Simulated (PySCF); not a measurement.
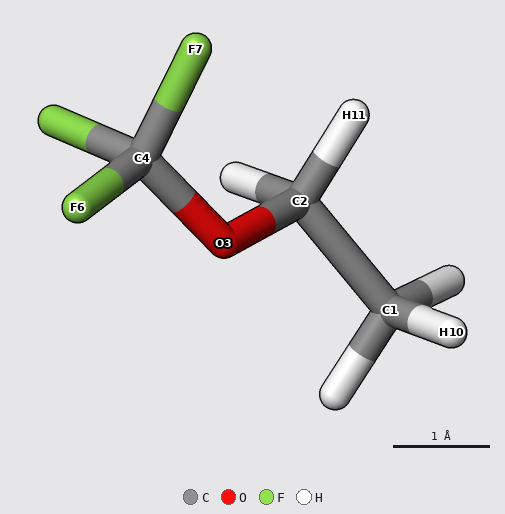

Fig. 1: The structure as given in the input (stick view, seen at a tilt; atoms are numbered from 1 in the order of the input). Bond lengths as drawn: C–C 1.52 Å, C–F 1.33 to 1.35 Å, C–H 1.09 to 1.10 Å and C–O 1.31 to 1.45 Å.

C3H5F3O: NMR shielding calculation

- system: C3H5F3O, SMILES CCOC(F)(F)F
- method: GIAO PBE0/pcSseg-1 NMR shielding, non-relativistic, gas phase (PySCF 2.14.0)

The geometry comes from this level: GFN2-xTB, NEB image 8 of 0 to 8. It belongs to a series of runs on one base structure; here: NEB image 8 of 0 to 8. Figures and captions count atoms from 1; the log counts them from 0 in places.

## What the program printed
```
coarse grid: 10704 points
cycle   1  E = -491.3127948852  dE =  1.113e+00  |g| = 1.016e+00  |ddm| = 2.863e+00
cycle   2  E = -491.1658018653  dE =  1.470e-01  |g| = 1.445e+00  |ddm| = 1.089e+00
cycle   3  E = -491.4848634385  dE = -3.191e-01  |g| = 3.990e-02  |ddm| = 6.386e-01
cycle   4  E = -491.4850376766  dE = -1.742e-04  |g| = 2.589e-02  |ddm| = 3.623e-02
cycle   5  E = -491.4851708216  dE = -1.331e-04  |g| = 5.361e-03  |ddm| = 1.769e-02
cycle   6  E = -491.4851755337  dE = -4.712e-06  |g| = 1.536e-03  |ddm| = 3.170e-03
final grid: 106504 points
cycle   7  E = -491.5565932913  dE = -4.120e-05  |g| = 9.712e-03  |ddm| = 1.805e-02
cycle   8  E = -491.5565812207  dE =  1.207e-05  |g| = 1.296e-02  |ddm| = 1.150e-02
cycle   9  E = -491.5566106326  dE = -2.941e-05  |g| = 8.964e-04  |ddm| = 6.592e-03
cycle  10  E = -491.5566107820  dE = -1.494e-07  |g| = 2.723e-04  |ddm| = 7.326e-04
cycle  11  E = -491.5566107937  dE = -1.168e-08  |g| = 7.890e-05  |ddm| = 1.676e-04
cycle  12  E = -491.5566107945  dE = -8.256e-10  |g| = 1.879e-05  |ddm| = 4.373e-05
```

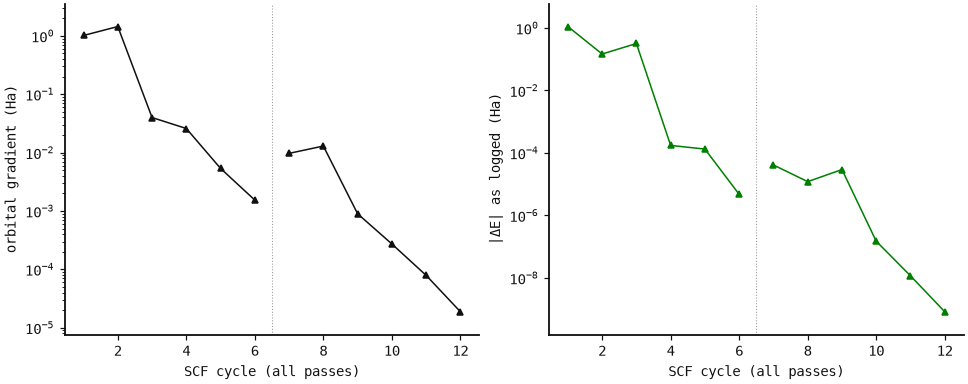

Fig. 2: Convergence of the self-consistent field: orbital gradient and size of the energy change against the SCF cycle. The dotted line marks the change from a coarse to the final integration grid. The first 6 cycles use a coarse grid, the final grid takes over at cycle 7, and the field converges after 12 cycles in all.

```
converged SCF energy = -491.5566107945

GIAO shielding tensors (ppm)
atom      isotropic    diamagn.    paramagn.     s11        s22        s33       span
  0 C      170.662     246.955     -76.293    156.200    170.144    185.643     29.444
  1 C      119.562     247.093    -127.530     86.473    102.691    169.522     83.049
  2 O      220.459     400.035    -179.575    181.928    190.287    289.163    107.236
  3 C       56.206     237.036    -180.830     47.103     50.481     71.033     23.930
  4 F      249.483     473.060    -223.577    155.246    227.450    365.752    210.506
  5 F      247.573     468.797    -221.223    174.779    210.844    357.098    182.319
  6 F      249.770     472.917    -223.148    155.262    227.805    366.242    210.980
  7 H       30.098      29.236       0.863     25.967     28.395     35.933      9.966
  8 H       30.555      28.246       2.309     26.515     27.527     37.623     11.109
  9 H       30.106      29.201       0.906     25.974     28.420     35.924      9.950
 10 H       27.474      30.973      -3.498     22.234     28.605     31.584      9.350
 11 H       27.476      31.011      -3.535     22.233     28.563     31.633      9.400
```

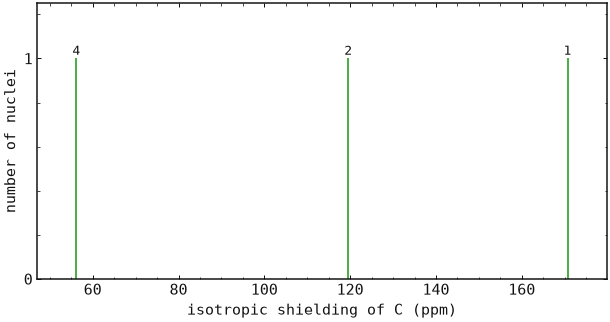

Fig. 3: Isotropic shieldings of the carbon nuclei in this fixed geometry, labelled by atom number; shielding grows to the right, so chemical shift grows to the left. The least shielded is C4 (56.2 ppm), the most shielded C1 (170.7 ppm).

This output came from the following input.

## Input file
```
{"job": {"kind": "nmr", "xc": "PBE0", "basis": "pcSseg-1", "pop": false}, "charge": 0, "multiplicity": 1}
C      1.799200    -0.025400    -0.222100
C      0.334900     0.350100    -0.326500
O     -0.404000    -0.526500     0.554900
C     -1.699300    -0.321600     0.600300
F     -2.318800    -0.467000    -0.589900
F     -2.266400    -1.180400     1.437300
F     -2.043500     0.915900     1.015100
H      1.940300    -1.060000    -0.519400
H      2.383500     0.618800    -0.872100
H      2.142200     0.093000     0.801100
H      0.169300     1.386000    -0.012500
H     -0.036200     0.216500    -1.348100
```

The first line tells a small driver script what to run in PySCF; the rest is the geometry in Å.

Run as:
```bash
OMP_NUM_THREADS=1 python <driver script> task.json out
```

## Key numbers

| quantity | value |
| --- | --- |
| outcome | converged |
| total energy | −491.556611 hartree |
| HOMO | −9.48 eV |
| LUMO | 1.42 eV |
| dipole moment | 3.01 D |
| isotropic shielding, C | 56.2 to 170.7 ppm |
| isotropic shielding, O | 220.5 ppm |
| isotropic shielding, F | 247.6 to 249.8 ppm |
| isotropic shielding, H | 27.5 to 30.6 ppm |
| hardware | 1 CPU thread, shared host |
| wall time | 32 s |
| peak memory | 0.72 GiB |

Hardware: one thread of Intel Xeon at 2.5 GHz. The machine was shared with other jobs.
